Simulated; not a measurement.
# Geometry relaxation, with input and output: AlN₂H₅ClF (part 1 of 2)

AlN₂H₅ClF, computed with RKS PBE0/def2-SVP.

The input holds or restrains some coordinates. It belongs to a series of runs on one base structure; here: pulled along the bonds that form and break, towards end A. Figures and captions count atoms from 1; the log counts them from 0 in places.

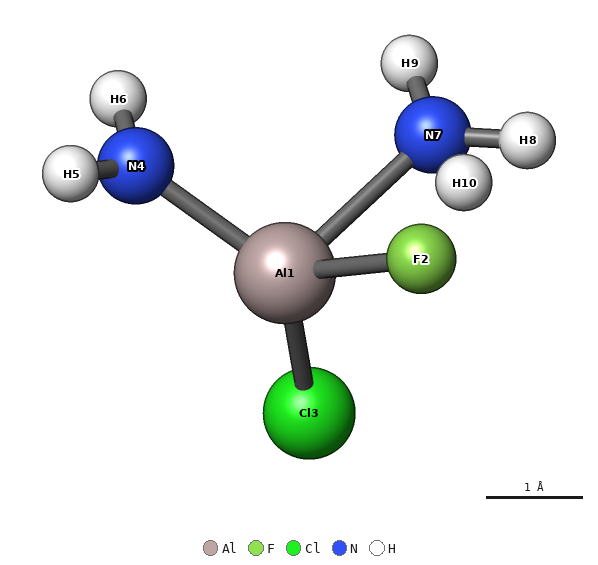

Fig. 1: The structure as given in the input (ball-and-stick view, seen at a tilt; atoms are numbered from 1 in the order of the input). Sticks mark near contacts. Bond lengths as drawn: Al–Cl 2.23 Å, Al–F 2.04 Å, Al–N 1.92 to 2.22 Å and H–N 1.06 Å.

The input:
```yaml
crystal:
  periodic: [false, false, false]
  atoms:
    - { symbol: Al, position_ang: [0.0, 0.0, 0.0] }
    - { symbol: F, position_ang: [0.0, 0.0, 2.04] }
    - { symbol: Cl, position_ang: [1.9312, 0.0, -1.115] }
    - { symbol: "N", position_ang: [-1.6627, 0.0, -0.96] }
    - { symbol: H, position_ang: [-2.3316, -0.8164, -0.8614] }
    - { symbol: H, position_ang: [-1.9118, 0.8164, -1.5886] }
    - { symbol: "N", position_ang: [0.0995, 2.1044, 0.7] }
    - { symbol: H, position_ang: [0.493, 2.3259, 1.659] }
    - { symbol: H, position_ang: [-0.2465, 2.8877, 0.0753] }
    - { symbol: H, position_ang: [0.0583, 1.2332, 1.7877] }
basis:
  gaussian: { orbitals: def2-SVP }
hamiltonian:
  xc: pbe0
relax:
  f_tol: 0.15
  max_steps: 25
  restrain:
    - { distance: [0, 6], at: 3.12, k: 30.0 }
    - { distance: [9, 1], at: 2.12, k: 30.0 }
    - { distance: [0, 1], at: 1.69, k: 30.0 }
    - { distance: [9, 6], at: 1.06, k: 30.0 }
output:
  orbitals: {}
```

Hardware: 2 threads of Intel Xeon (Granite Rapids), 32 GiB of memory available, shared host.

Launch command:
```bash
dft run input.yaml --threads 2 --pin off --max-ram 3072MiB --backend cpu --events-out ev --progress --plain --runs-dir out
```

The program's output:
```
The last accepted step is kept in [file] (removed where the run ends without a failure and the disk answers)
Engine: dft, x86_64-unknown-linux-gnu
Functional definition: PBE0
  parameter a = 0.25
  parameter kappa = 0.804
  parameter beta = 0.06672455060314922
  exchange = (1 - a)*pbe_x(kappa = kappa, mu = beta*pi^2/3) + a*exact_x
  correlation = pbe_c(beta = beta)
1078 factors; integrals over basis functions are off by at most 4.0e-4 eV
mean field evaluation 1: about -24865.0492 eV, gradient 7.2e1 eV
mean field evaluation 2: about -24829.6438 eV, gradient 1.2e2 eV
mean field evaluation 4: about -24875.3992 eV, gradient 9.4e0 eV
mean field evaluation 8: about -24875.5870 eV, gradient 4.9e-1 eV
mean field evaluation 16: about -24875.5876 eV, gradient 6.0e-5 eV
mean field -24875.58755553 eV, -914.1609813871 hartree, gradient 1.7e-5 eV, S^2 0.000000; 0 other end points of the search recorded, 0 dependent functions left out
the calculation of the forces begins
reference -24875.58758563 eV, -914.1609824932 hartree; 29, 29 occupied and 74, 74 virtual orbitals, 1078 factors
relax step   1: F+E_penalty+E_count = -24875.58755553 eV  Δ(F+E_penalty+E_count) = +0.000e0 eV  max|allowed force component| = 3.913e0 eV/Å  E_restraint = 26.75437108 eV  max|allowed force component, restraints' pulls added| = 2.991e1 eV/Å  Δτ_max = 0.0000 Å  (29 SCF iters, accepted)
  distance Al 0 - N 6 = 2.2200 Å
  distance H 9 - F 1 = 1.2601 Å
  distance Al 0 - F 1 = 2.0400 Å
  distance H 9 - N 6 = 1.3942 Å
these checks for a lower state are left out or cut short: starts, cluster_reference, orbital_swaps, neighbouring_geometries, increment
1078 factors; integrals over basis functions are off by at most 4.3e-4 eV
mean field -24875.50952351 eV, -914.1581137632 hartree, gradient 1.8e-5 eV, S^2 0.000000; 0 other end points of the search recorded, 0 dependent functions left out
[... from here on the field's lines of each further geometry are left out, up to the last ...]
relax step   2: F+E_penalty+E_count = -24875.50952351 eV  Δ(F+E_penalty+E_count) = +7.803e-2 eV  max|allowed force component| = 4.706e0 eV/Å  E_restraint = 10.81097176 eV  max|allowed force component, restraints' pulls added| = 1.969e1 eV/Å  Δτ_max = 0.1931 Å  (34 SCF iters, accepted)
relax step   3: F+E_penalty+E_count = -24876.33505249 eV  Δ(F+E_penalty+E_count) = -8.255e-1 eV  max|allowed force component| = 4.494e0 eV/Å  E_restraint = 2.80063251 eV  max|allowed force component, restraints' pulls added| = 7.569e0 eV/Å  Δτ_max = 0.1946 Å  (31 SCF iters, accepted)
relax step   4: F+E_penalty+E_count = -24877.71150014 eV  Δ(F+E_penalty+E_count) = -1.376e0 eV  max|allowed force component| = 3.062e0 eV/Å  E_restraint = 0.25916812 eV  max|allowed force component, restraints' pulls added| = 3.647e0 eV/Å  Δτ_max = 0.1991 Å  (29 SCF iters, accepted)
relax step   5: F+E_penalty+E_count = -24878.70654211 eV  Δ(F+E_penalty+E_count) = -9.950e-1 eV  max|allowed force component| = 2.843e0 eV/Å  E_restraint = 0.04410287 eV  max|allowed force component, restraints' pulls added| = 2.374e0 eV/Å  Δτ_max = 0.1919 Å  (29 SCF iters, accepted)
relax step   6: F+E_penalty+E_count = -24878.98009857 eV  Δ(F+E_penalty+E_count) = -2.736e-1 eV  max|allowed force component| = 1.826e0 eV/Å  E_restraint = 0.02022968 eV  max|allowed force component, restraints' pulls added| = 9.766e-1 eV/Å  Δτ_max = 0.1946 Å  (28 SCF iters, accepted)
relax step   7: F+E_penalty+E_count = -24879.19969760 eV  Δ(F+E_penalty+E_count) = -2.196e-1 eV  max|allowed force component| = 1.237e0 eV/Å  E_restraint = 0.02304359 eV  max|allowed force component, restraints' pulls added| = 9.179e-1 eV/Å  Δτ_max = 0.2000 Å  (28 SCF iters, accepted)
relax step   8: F+E_penalty+E_count = -24879.31928893 eV  Δ(F+E_penalty+E_count) = -1.196e-1 eV  max|allowed force component| = 1.441e0 eV/Å  E_restraint = 0.03205892 eV  max|allowed force component, restraints' pulls added| = 1.141e0 eV/Å  Δτ_max = 0.1949 Å  (29 SCF iters, accepted)
relax step   9: F+E_penalty+E_count = -24879.43407856 eV  Δ(F+E_penalty+E_count) = -1.148e-1 eV  max|allowed force component| = 8.975e-1 eV/Å  E_restraint = 0.02496331 eV  max|allowed force component, restraints' pulls added| = 5.048e-1 eV/Å  Δτ_max = 0.2000 Å  (28 SCF iters, accepted)
relax step  10: F+E_penalty+E_count = -24879.51221615 eV  Δ(F+E_penalty+E_count) = -7.814e-2 eV  max|allowed force component| = 1.081e0 eV/Å  E_restraint = 0.01818213 eV  max|allowed force component, restraints' pulls added| = 2.057e-1 eV/Å  Δτ_max = 0.2000 Å  (29 SCF iters, accepted)
relax step  11: F+E_penalty+E_count = -24879.54218520 eV  Δ(F+E_penalty+E_count) = -2.997e-2 eV  max|allowed force component| = 1.112e0 eV/Å  E_restraint = 0.01713780 eV  max|allowed force component, restraints' pulls added| = 1.666e-1 eV/Å  Δτ_max = 0.2000 Å  (28 SCF iters, accepted)
relax step  12: F+E_penalty+E_count = -24879.54801573 eV  Δ(F+E_penalty+E_count) = -5.831e-3 eV  max|allowed force component| = 1.120e0 eV/Å  E_restraint = 0.01707377 eV  max|allowed force component, restraints' pulls added| = 6.425e-2 eV/Å  Δτ_max = 0.0614 Å  (28 SCF iters, accepted)
relax step  13: F+E_penalty+E_count = -24879.50770501 eV  Δ(F+E_penalty+E_count) = +4.031e-2 eV  max|allowed force component| = 9.094e-1 eV/Å  E_restraint = 0.01002219 eV  max|allowed force component, restraints' pulls added| = 8.663e-1 eV/Å  Δτ_max = 0.1673 Å  (27 SCF iters, rejected (line search))
relax step  14: F+E_penalty+E_count = -24879.54882597 eV  Δ(F+E_penalty+E_count) = -8.102e-4 eV  max|allowed force component| = 1.033e0 eV/Å  E_restraint = 0.01513198 eV  max|allowed force component, restraints' pulls added| = 2.000e-1 eV/Å  Δτ_max = 0.0818 Å  (28 SCF iters, accepted)
the calculation of the forces begins
reference -24879.55136843 eV, -914.3066488241 hartree; 29, 29 occupied and 74, 74 virtual orbitals, 1078 factors
relax step  15: F+E_penalty+E_count = -24879.55133673 eV  Δ(F+E_penalty+E_count) = -2.511e-3 eV  max|allowed force component| = 1.077e0 eV/Å  E_restraint = 0.01598781 eV  max|allowed force component, restraints' pulls added| = 2.476e-2 eV/Å  Δτ_max = 0.0265 Å  (30 SCF iters, accepted)
  distance Al 0 - N 6 = 3.0977 Å
  distance H 9 - F 1 = 2.1260 Å
  distance Al 0 - F 1 = 1.6827 Å
  distance H 9 - N 6 = 1.0381 Å
1078 factors; integrals over basis functions are off by at most 5.9e-4 eV
mean field evaluation 128: about -24879.5513 eV, gradient 3.9e-2 eV
```

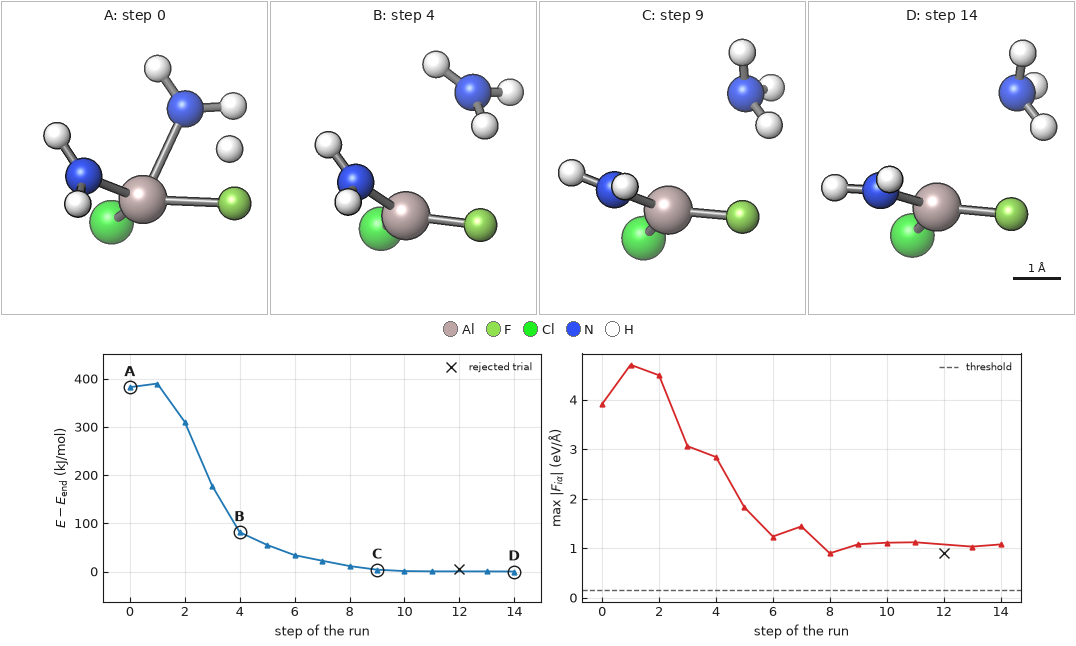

Fig. 2: Frames of the restrained relaxation (ball-and-stick view, seen at a tilt) above the curves, on which the letters mark them (the first geometry is step 0 here and step 1 in the log).

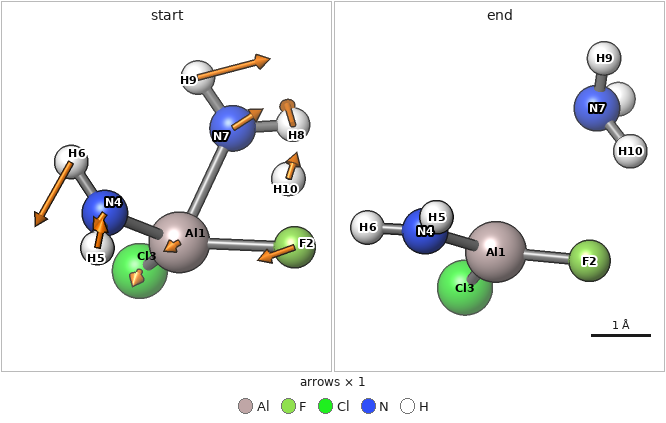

Fig. 3: Before (left) and after (right) the restrained relaxation, at one scale (ball-and-stick view, seen at a tilt). The orange arrows give the displacements, at true length. The energy falls by 382.4 kJ/mol in 14 geometry steps. Largest force component: 3.9 eV/Å at the start, 1.1 eV/Å at the end. The line search rejected the trial step at point 12 (counted from 0) and went back. The atom that moves furthest after the best rigid fit is H9 (1.39 Å). Largest moves by element: H 1.39 Å, F 0.70 Å, N 0.64 Å, Cl 0.41 Å, Al 0.35 Å. Among the contacts that change: Al1–N7 2.220 → 3.098 Å, Al1–F2 2.040 → 1.683 Å, N7–H10 1.394 → 1.038 Å, Al1–N4 1.920 → 1.754 Å. New bonds form: N7–H10 (1.39 → 1.04 Å). Bonds break: Al1–N7 (2.22 → 3.10 Å). Among the angles that change: H8–N7–H9 120.0° → 108.0°, H5–N4–H6 120.0° → 110.7°, Al1–N4–H5 120.0° → 124.9°. (Atoms are counted from 1 in the order of the input.)

```
mean field -24879.55133673 eV, -914.3066476592 hartree, gradient 1.2e-5 eV, S^2 0.000000; 1 other end points of the search recorded, 0 dependent functions left out
the calculation of the forces begins
reference -24879.55136843 eV, -914.3066488241 hartree; 29, 29 occupied and 74, 74 virtual orbitals, 1078 factors
Total energy: -24879.55136843 eV, -914.3066488241 hartree
Atom 0 at    -0.115388    -0.225484    -0.215347 Å, force     0.070979     0.584227     0.517977 eV/Å
Atom 1 at    -0.201902    -0.297298     1.463586 Å, force    -0.018778    -0.161934    -0.249200 eV/Å
Atom 2 at     1.773999    -0.372507    -1.106948 Å, force    -0.010972     0.001384     0.001261 eV/Å
Atom 3 at    -1.583965    -0.346685    -1.166664 Å, force     0.001025    -0.002131    -0.011230 eV/Å
Atom 4 at    -2.522432    -0.347754    -0.785819 Å, force    -0.003626     0.001809     0.001785 eV/Å
Atom 5 at    -1.608124    -0.358190    -2.179303 Å, force    -0.002601     0.000681     0.005737 eV/Å
Atom 6 at     0.151299     2.530243     1.174204 Å, force    -0.126245    -1.076937     0.143830 eV/Å
Atom 7 at     1.056912     2.969310     1.323263 Å, force    -0.004524    -0.001195     0.000914 eV/Å
Atom 8 at    -0.568268     3.226367     1.353234 Å, force     0.000180     0.002067    -0.000093 eV/Å
Atom 9 at     0.047268     1.773198     1.876793 Å, force     0.094563     0.652029    -0.410979 eV/Å
Dipole moment:    -0.422635     0.395249     0.057155 e Å
```

Trajectory as extended XYZ (Å, eV, eV/Å), 15 frames, from step=1 to step=15:
```
10
Properties=species:S:1:pos:R:3:forces:R:3 step=1 energy=-24875.58756
Al    0.0000    0.0000    0.0000   -0.6426   3.9125  -0.3333
F     0.0000    0.0000    2.0400    0.3895   0.8717  -1.9538
Cl    1.9312    0.0000   -1.1150   -1.2478  -0.7274   0.9631
N    -1.6627    0.0000   -0.9600    1.1171  -0.9270   1.1802
H    -2.3316   -0.8164   -0.8614    0.8680   1.8359  -0.6448
H    -1.9118    0.8164   -1.5886    0.2056  -1.7526   1.1043
N     0.0995    2.1044    0.7000    0.5798  -2.6456   0.9697
H     0.4930    2.3259    1.6590    0.7776   2.1083  -1.8192
H    -0.2465    2.8877    0.0753    0.1150  -1.0731   2.1070
H     0.0583    1.2332    1.7877   -2.1622  -1.6028  -1.5731
10
Properties=species:S:1:pos:R:3:forces:R:3 step=2 energy=-24875.50952
Al   -0.0139   -0.1869    0.0100   -0.3372   3.4913   0.5772
F    -0.0013   -0.1513    1.9347    0.1430  -0.4042  -2.6694
Cl    1.9090   -0.0188   -1.0977   -1.3106  -0.7522   0.9457
N    -1.6477   -0.0174   -0.9437    1.2982  -0.6505   1.0431
H    -2.3275   -0.7983   -0.8713    0.3476   1.1505  -0.4274
H    -1.9012    0.7913   -1.5684    0.3591  -1.5221   0.9355
N     0.1092    2.2302    0.7940    0.7043  -4.7062   1.4018
H     0.5305    2.3992    1.6812    2.3108   3.8724   0.1142
H    -0.2534    2.9075    0.1093   -0.5429  -0.3816   1.7092
H     0.0257    1.3958    1.6888   -2.9723  -0.0974  -3.6300
10
Properties=species:S:1:pos:R:3:forces:R:3 step=3 energy=-24876.33505
Al   -0.0250   -0.3198    0.0259   -0.1363   3.0585   0.2039
F     0.0032   -0.3176    1.8337   -0.0194  -0.6562  -2.4737
Cl    1.8853   -0.0327   -1.0806   -1.3285  -0.7689   0.9270
N    -1.6281   -0.0274   -0.9279    1.1675  -0.6984   0.9766
H    -2.3251   -0.7843   -0.8751    0.1491   0.8441  -0.2868
H    -1.8914    0.7688   -1.5547    0.5018  -1.2999   0.8008
N     0.1233    2.3190    0.8726    0.1441  -3.7238   0.1108
H     0.5873    2.4831    1.7028    3.3126   4.4938   1.2026
H    -0.2660    2.9057    0.1329   -0.4346  -0.3252   1.5110
H    -0.0339    1.5564    1.6075   -3.3564  -0.9240  -2.9724
```

Run time: the PBE0/def2-SVP relaxation behind this (10 atoms in its input) took 30 s of wall time on 2 threads of Intel Xeon 6975P-C (Granite Rapids). The machine was shared, and the program was a development build.
